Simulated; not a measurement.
Cl···C$_{3}$H$_{3}$N (SMILES [Cl-].C=CC#N) (charge −1)

Input file:

```
crystal:
  periodic: [false, false, false]
  atoms:
    - {symbol: Cl, position_ang: [-1.844852, -1.128992, -2.320907]}
    - {symbol: C, position_ang: [0.929284, -0.270071, -0.293968]}
    - {symbol: C, position_ang: [-0.133055, 0.212447, 0.345296]}
    - {symbol: C, position_ang: [-0.035478, 0.909607, 1.579780]}
    - {symbol: N, position_ang: [0.022204, 1.478626, 2.583218]}
    - {symbol: H, position_ang: [1.937580, -0.158973, 0.091808]}
    - {symbol: H, position_ang: [0.744142, -0.787436, -1.231585]}
    - {symbol: H, position_ang: [-1.112956, 0.054983, -0.115976]}
basis:
  gaussian: {orbitals: "def2-TZVPPD.json"}
total_charge: -1
hamiltonian: {xc: pbe0, dispersion: d4}
output: {orbitals: {seedname: orbitals}}
```

Command:

```sh
dft run in.yaml --threads 4 --pin off --events-out ev --progress --plain --max-ram 9574MiB
```

Geometry: rigid move from PBE0-D4/def2-TZVPD.

These are results of RKS PBE0-D4/def2-TZVPPD, not measurements.

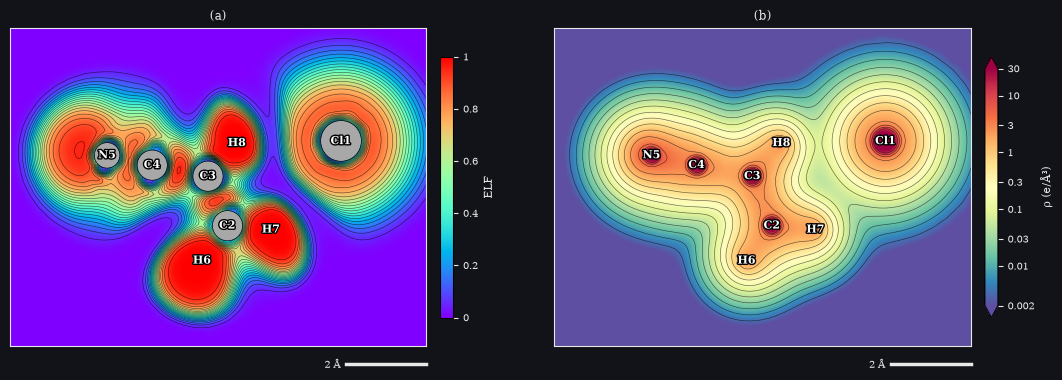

Figure 1. (a) electron localisation function; (b) electron density on the molecular plane. Grey discs cover the atomic cores in the ELF map.

Question: What does the map show?

Answer: The plane passes through Cl, C, N and H nuclei. Cl1···H8 (2.61 Å): the density falls to about 0.09 e/Å³ on the way; the ELF dips to about 0.05 between them (a non-bonded, intermolecular contact). C–N (1.15 Å): the density is about 3.6 e/Å³ at the midpoint; the ELF peaks at about 0.85 between the atoms: a short, multiple covalent bond. C–C (1.33 Å): ρ is about 2.4 e/Å³ halfway; the ELF peaks at about 0.95 between the atoms: a short, multiple covalent bond. C–H (1.09 Å): ρ at the midpoint is about 2.1 e/Å³; the ELF climbs to about 1 towards the hydrogen, as it does in any bond to H: a covalent bond by its length. C–C (1.42 Å): the density is about 2 e/Å³ at the midpoint; the ELF peaks at about 0.95 between the atoms; a covalent bond. The ELF also peaks beside N5, away from the bonds: lone-pair regions.

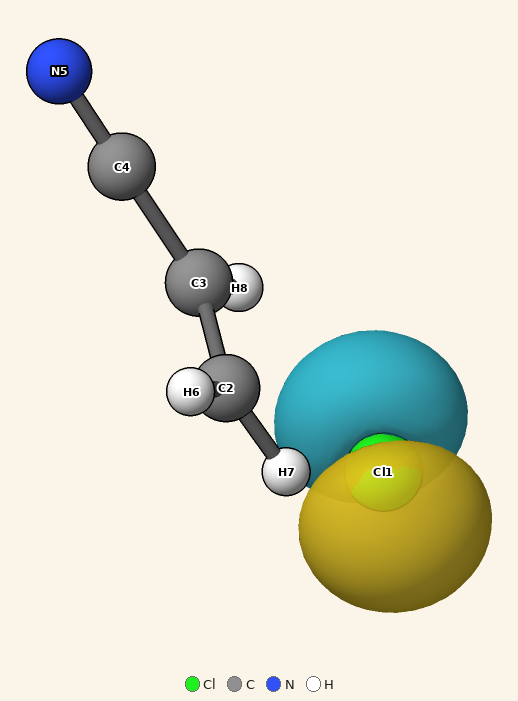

Figure 2. The HOMO−1 at ±0.2 Å⁻³ᐟ² (yellow and cyan are the two phases), seen at an oblique angle.

Question: Where does this orbital lie, and at what energy?

Answer: Its weight (Hirshfeld) is mainly on Cl1 (about 95 %); it is symmetric in the molecular plane (an in-plane orbital: σ, lone-pair or in-plane π type); largely a lone pair of Cl1. Its energy is −1.87 eV.

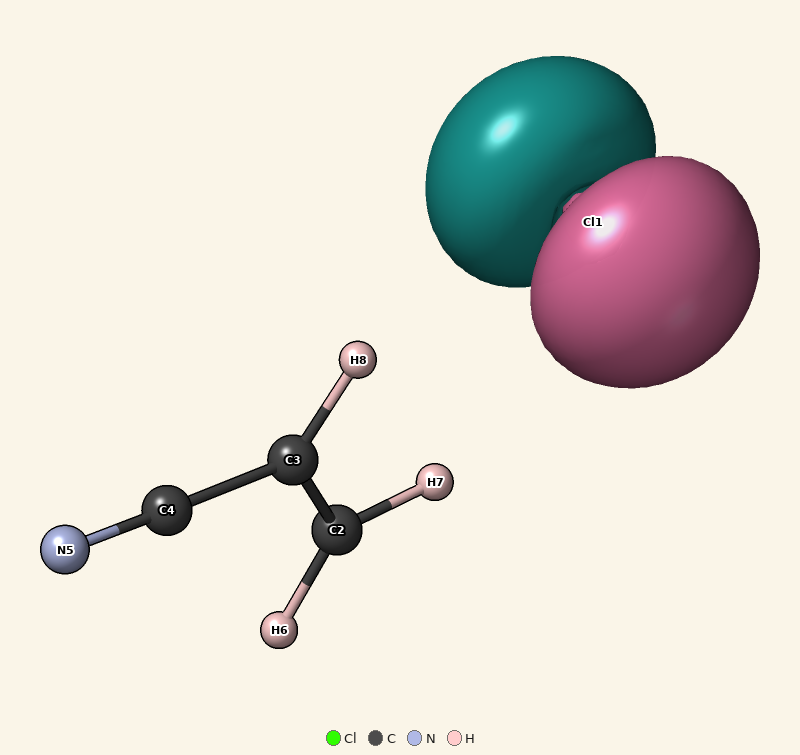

Figure 3. The HOMO at ±0.15 Å⁻³ᐟ² (teal and pink are the two phases), seen at an oblique angle.

Question: Where does this orbital lie, and at what energy?

Answer: Its weight (Hirshfeld) is mainly on Cl1 (about 100 %); it changes sign across the molecular plane (π type). Its energy is −1.84 eV.

Timing: the PBE0-D4/def2-TZVPPD run behind this (8 atoms in its input) took 1.4 s on 4 threads of Intel Xeon 6975P-C. The host was shared, so the time is rough. The program was a development build.
